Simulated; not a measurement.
Input of the run:

```
crystal:
  lattice:
    - [3.827037, 0.0, 0.0]
    - [0.0, 3.827037, 0.0]
    - [0.0, 0.0, 3.827037]
  atoms:
    - { symbol: Tl, position: [0.0, 0.0, 0.0] }
    - { symbol: Yb, position: [0.5, 0.5, 0.5] }
kpoints:
  mp_grid: { grid: [6, 6, 6], shift: [0, 0, 0] }
  band_path:
    path:
      - [0.0, 0.0, 0.0]
      - [0.0, 0.5, 0.0]
      - [0.5, 0.5, 0.0]
      - [0.0, 0.0, 0.0]
      - [0.5, 0.5, 0.5]
      - [0.0, 0.5, 0.0]
      - [0.5, 0.5, 0.5]
      - [0.5, 0.5, 0.0]
    npoints: 8
magnetization:
  spin_polarized: false
scf:
  occupations: { method: fermi_dirac }
  lower_state_search: "off"
  max_iter: 200
hamiltonian:
  pseudopotentials: { kind: paw }
  xc: r2scan
basis:
  ecutwfc: 500
  fft_grid_basis: typed
output:
  forces: true
  stress: true
  eigenvalues: true
  bader: true
  populations: true
  elf: true
  write_potential: true
  volumetric_format: npy
  dos:
    e_range: [-12, 8]
    de: 0.05
    projected: { site_lists: { Tl: [Tl], Yb: [Yb] } }
checkpoint:
  read: saved_state
```

Predict the main features of the band structure and density of states. The path is Γ–X–M–Γ–R–X–R–M.

A metal: 3 bands cross the Fermi level along this path. Bands cross the Fermi level on every line of the path. At X the nearest levels lie 0.52 eV below and 1.39 eV above the Fermi level. 4 bands within 1.5 eV of the Fermi level are narrower than 0.3 eV along the path; they lie between −0.6 and −0.5 eV and signal localised states.

The structure was built from a prototype or by substitution, so it need not be a known phase. Spin-orbit coupling is left out, which matters for Tl and Yb.

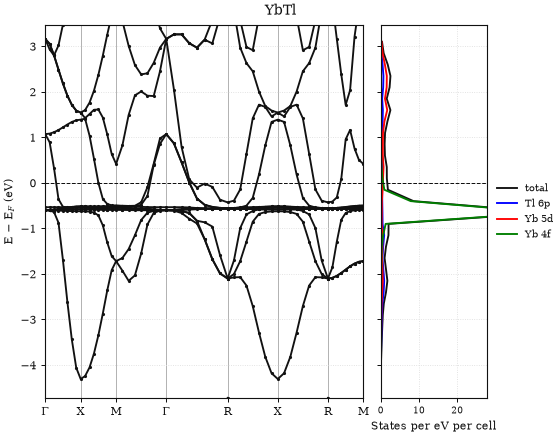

Band structure and density of states. Energies are counted from the Fermi level. The path runs straight from each named point to the next. The partial curves are projected on Löwdin-orthogonalised atomic shells.

Figure made from data computed with an electronic-structure code.

The run behind this (2 atoms in its input) took 28 s of wall time on one thread (processor not recorded). The program was a development build.
